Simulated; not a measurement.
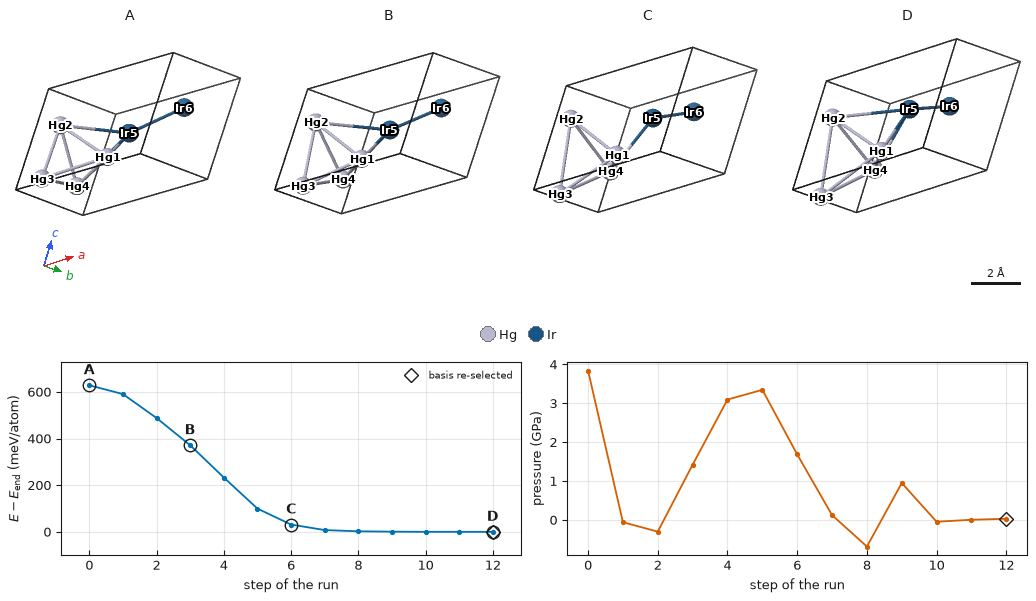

Frames of a relaxation of crystalline Hg2Ir (built on the cubic Laves (C15)_227 type) (coarse preliminary run), marked on the history of the run. Style: ball-and-stick. Shown: the cell of the calculation, reduced to other axes, from a free direction. Lengths and directions refer to the drawn axes.

Theory: DFT PBE, scalar-relativistic, plane waves, PAW. (plane-wave cutoff 420 eV; k-point mesh 6 × 6 × 6; occupations gaussian; smearing width 0.1 eV; no spin polarisation; cell and atoms relaxed; force threshold 0.015 eV/Å; at most 120 steps)

**Describe the path.**

After 11 accepted moves (12 points after the start) the energy has fallen by 628 meV per atom. The largest force component goes from 1.8 to 0.0079 eV/Å. Pressure: 3.84 GPa at the start and 0.03 GPa at the end. The SCF was repeated once at an unchanged geometry on a basis and grid sized afresh for the cell, which shifted the energy by 0.2 meV per atom at most. The atom that moves furthest relative to the cell is Hg4 (1.21 Å along [1 1 1]). Largest moves by element: Hg 1.21 Å, Ir 0.77 Å. The drawn cell changes as follows: a 5.343 → 5.632 Å (+5.4 %), b 5.430 → 4.990 Å (−8.1 %), c 5.485 → 5.634 Å (+2.7 %), α 61.0° → 63.8°, β 61.6° → 61.4°, γ 61.9° → 63.7°; the volume changes by +2.5 %. Among the contacts that change: Hg4–Ir6 3.263 → 5.349 Å, Hg3–Ir5 3.410 → 5.353 Å, Hg1–Hg3 4.703 → 3.100 Å, Hg1–Hg4 4.688 → 3.100 Å. The space group (tolerance 0.01 Å) goes from P1 (No. 1) to Imma (No. 74). Cost: 23 min on 1 thread of Arm Neoverse V1 (shared host), peak memory 0.84 GiB. From step 0 to 3: Hg4 moves most (0.50 Å), volume −0.4 %, energy −257 meV per atom. From step 3 to 6: Hg atoms move most (0.52 Å), volume +0.4 %, energy −340 meV per atom. From step 6 to 12: Ir5 moves most (0.40 Å), volume +2.4 %, energy −31.3 meV per atom.

```json
{"step": "0", "E − E(0), meV/atom": "0.00", "largest force component, eV/Å": "1.8226", "pressure, GPa": "3.84", "volume, Å³/atom": "19.375", "note": ""}
{"step": "1", "E − E(0), meV/atom": "-37.64", "largest force component, eV/Å": "2.0136", "pressure, GPa": "-0.06", "volume, Å³/atom": "19.945", "note": ""}
{"step": "2", "E − E(0), meV/atom": "-140.28", "largest force component, eV/Å": "1.6428", "pressure, GPa": "-0.30", "volume, Å³/atom": "19.729", "note": ""}
{"step": "3", "E − E(0), meV/atom": "-257.04", "largest force component, eV/Å": "1.5724", "pressure, GPa": "1.42", "volume, Å³/atom": "19.304", "note": ""}
{"step": "4", "E − E(0), meV/atom": "-395.33", "largest force component, eV/Å": "1.3590", "pressure, GPa": "3.10", "volume, Å³/atom": "18.969", "note": ""}
{"step": "5", "E − E(0), meV/atom": "-528.54", "largest force component, eV/Å": "0.6983", "pressure, GPa": "3.35", "volume, Å³/atom": "18.959", "note": ""}
{"step": "6", "E − E(0), meV/atom": "-597.08", "largest force component, eV/Å": "0.3580", "pressure, GPa": "1.69", "volume, Å³/atom": "19.390", "note": ""}
{"step": "7", "E − E(0), meV/atom": "-620.53", "largest force component, eV/Å": "0.0539", "pressure, GPa": "0.12", "volume, Å³/atom": "19.843", "note": ""}
{"step": "8", "E − E(0), meV/atom": "-625.99", "largest force component, eV/Å": "0.1354", "pressure, GPa": "-0.68", "volume, Å³/atom": "19.896", "note": ""}
{"step": "9", "E − E(0), meV/atom": "-627.49", "largest force component, eV/Å": "0.0869", "pressure, GPa": "0.95", "volume, Å³/atom": "19.691", "note": ""}
{"step": "10", "E − E(0), meV/atom": "-628.14", "largest force component, eV/Å": "0.0088", "pressure, GPa": "-0.05", "volume, Å³/atom": "19.874", "note": ""}
{"step": "11", "E − E(0), meV/atom": "-628.16", "largest force component, eV/Å": "0.0078", "pressure, GPa": "0.01", "volume, Å³/atom": "19.865", "note": ""}
{"step": "12", "E − E(0), meV/atom": "-628.36", "largest force component, eV/Å": "0.0079", "pressure, GPa": "0.03", "volume, Å³/atom": "19.865", "note": "same geometry, new basis"}
```
